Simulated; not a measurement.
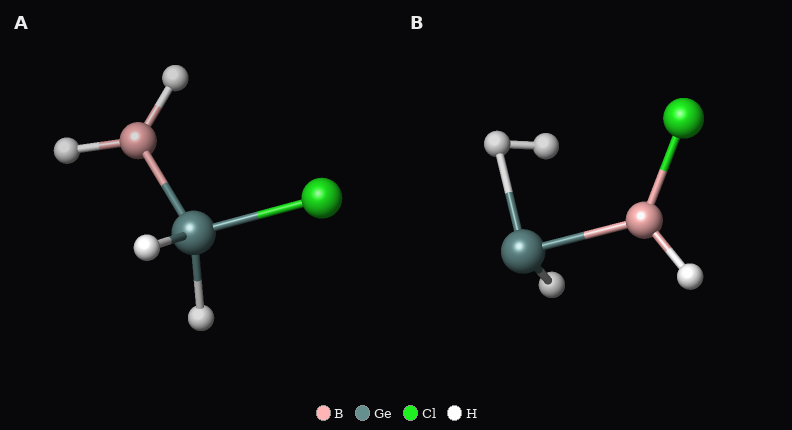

2 stationary structures of one formula. Geometries: PBE0-D4/def2-TZVP. Electronic energies: RHF-CCSD(T) (frozen core)/def2-TZVPP, without zero-point energy. No frequency run is at hand to confirm each as a minimum. Each is one conformer, not always the lowest.

### Rank them by energy, lowest first.

A is lowest (Cs); B lies 1.382 eV above it (C1).

Give E(B) − E(A) in eV at these levels too: r2SCAN-D4/def2-TZVPP; RHF-CCSD(T) (frozen core)/def2-TZVPP; ωB97M-V/def2-TZVPP; B3LYP-D4/def2-TZVPP; PBE0-D4/def2-TZVPP; PBE0-D4/def2-TZVP; PBE-D4/def2-TZVPP.

```csv
level,E(B) − E(A) (eV)
r2SCAN-D4/def2-TZVPP,+1.226
RHF-CCSD(T) (frozen core)/def2-TZVPP,+1.382
ωB97M-V/def2-TZVPP,+1.252
B3LYP-D4/def2-TZVPP,+1.194
PBE0-D4/def2-TZVPP,+1.226
PBE0-D4/def2-TZVP,+1.234
PBE-D4/def2-TZVPP,+0.992
```

Timing: 14 timed runs behind this (inputs of 7 atoms) took 2.4 s to 5.1 min of wall time each (median 5.8 s), on 2 threads of Arm Neoverse V1. The hosts were shared with other jobs. The program was a development build.
